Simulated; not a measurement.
## Run report: C2H4Al (charge −1), single-point calculation

C2H4Al, charge −1, SMILES C#[C][AlH3-], computed with CCSDT(Q)/B/ANO-RCC-MB, RHF, sfX2C.

The atoms were displaced at random from an optimised geometry.

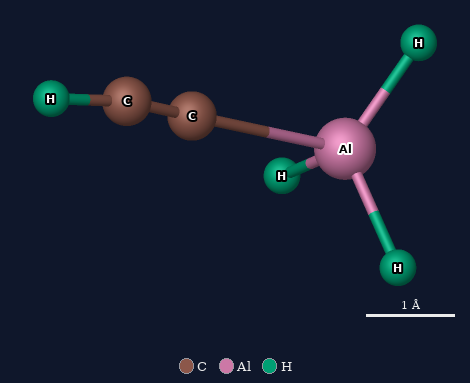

Fig. 1: The structure (ball-and-stick view, seen at a tilt). Sticks mark near contacts. Bond lengths as drawn: Al–C 2.26 Å, Al–H 1.47 to 1.58 Å, C–C 1.08 Å and C–H 1.13 Å.

### The input
```yaml
crystal:
  periodic: [false, false, false]
  atoms:
    - {symbol: C, position_ang: [-1.025353, -1.824567, 0.055693]}
    - {symbol: C, position_ang: [-0.550259, -0.860697, -0.030370]}
    - {symbol: Al, position_ang: [0.570251, 1.095096, 0.042425]}
    - {symbol: H, position_ang: [-1.443324, -2.872475, -0.009855]}
    - {symbol: H, position_ang: [0.408794, 1.604942, -1.411934]}
    - {symbol: H, position_ang: [-0.057817, 1.973295, 1.039783]}
    - {symbol: H, position_ang: [2.070338, 0.640813, 0.225641]}
basis:
  gaussian:
    orbitals: ANO-RCC-MB.json
    fitting: {mean_field: def2-universal-jkfit, correlation: def2-SVP-rifit.json}
output: {orbitals: {seedname: orbitals}}
correlation: {method: ccsdt_q_b}
total_charge: -1
hamiltonian: {pseudopotentials: {relativity: scalar}}
```

Launched with:
```bash
dft run in.yaml --threads 1 --pin off --max-ram 2610MiB --events-out events.jsonl --progress --plain --runs-dir runs
```

### Output
```
Functional definition: HF
  name "HF"
  exchange = exact_x
  correlation = 0
350 factors; integrals over basis functions are off by at most 1.3e-3 eV
214 factors; integrals over basis functions are off by at most 1.6e0 eV
mean field evaluation 1: about -8712.4986 eV, gradient 1.3e1 eV
mean field evaluation 2: about -8713.3610 eV, gradient 4.1e0 eV
mean field evaluation 4: about -8713.4307 eV, gradient 3.3e-1 eV
mean field evaluation 8: about -8713.3611 eV, gradient 4.1e0 eV
mean field -8713.43116247 eV, -320.2126890451 hartree, gradient 8.3e-6 eV, S^2 0.000000; 0 other end points of the search recorded, 0 dependent functions left out
7 core orbitals not correlated: weight in the atoms' cores, before any rotation towards them, 1.000 or more for the frozen orbitals, at most 0.000 for the correlated occupied ones
reference -8713.43116247 eV, -320.2126890451 hartree; 8, 8 occupied and 8, 8 virtual orbitals, 214 factors
second order -3.87795201 eV of doubles, -0.00000000 eV of singles
cycle   1  -4.33007030 eV  change   -4.5e-1 eV  update   7.1e-2
cycle   2  -4.68205627 eV  change   -3.5e-1 eV  update   3.1e-2
cycle   3  -4.72505361 eV  change   -4.3e-2 eV  update   8.6e-3
cycle   4  -4.73223613 eV  change   -7.2e-3 eV  update   3.4e-3
cycle   5  -4.73416250 eV  change   -1.9e-3 eV  update   8.1e-4
cycle   6  -4.73438182 eV  change   -2.2e-4 eV  update   2.8e-4
cycle   7  -4.73424899 eV  change    1.3e-4 eV  update   7.9e-5
cycle   8  -4.73422017 eV  change    2.9e-5 eV  update   2.6e-5
cycle   9  -4.73422566 eV  change   -5.5e-6 eV  update   7.8e-6
cycle  10  -4.73422646 eV  change   -8.0e-7 eV  update   2.5e-6
cycle  11  -4.73422752 eV  change   -1.1e-6 eV  update   9.6e-7
perturbative correction -0.02037136 eV, -0.0007486336 hartree
Total energy: -8718.18576135 eV, -320.3874173311 hartree
Relativity: scalar
```

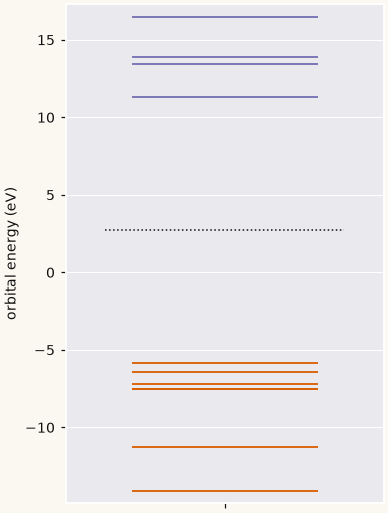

Fig. 2: Orbital energies near the frontier (SCF reference); the dotted line parts filled from empty levels, and levels within 0.02 eV of each other stand side by side. Highest filled −5.85 eV, lowest empty 11.29 eV, 17.14 eV apart.

### Summary

- outcome: converged
- total energy: −320.387417 hartree
- SCF energy: −320.212689 hartree
- MP2 energy: −320.355201 hartree
- correlation energy: −0.174728 hartree
- basis functions: 23
- T1 diagnostic: 0.008
- SCF solution under orbital rotations: stable
- HOMO of the SCF reference: −5.85 eV
- LUMO of the SCF reference: 11.29 eV
- hardware: 1 thread of Arm Neoverse V2, 128 GiB of memory available, shared host
- peak memory: 0.088 GiB

The run behind this (7 atoms in its input) needed 0.42 s (wall time) on one thread of Arm Neoverse V2. The machine was shared, so the time is rough. The program was a development build.
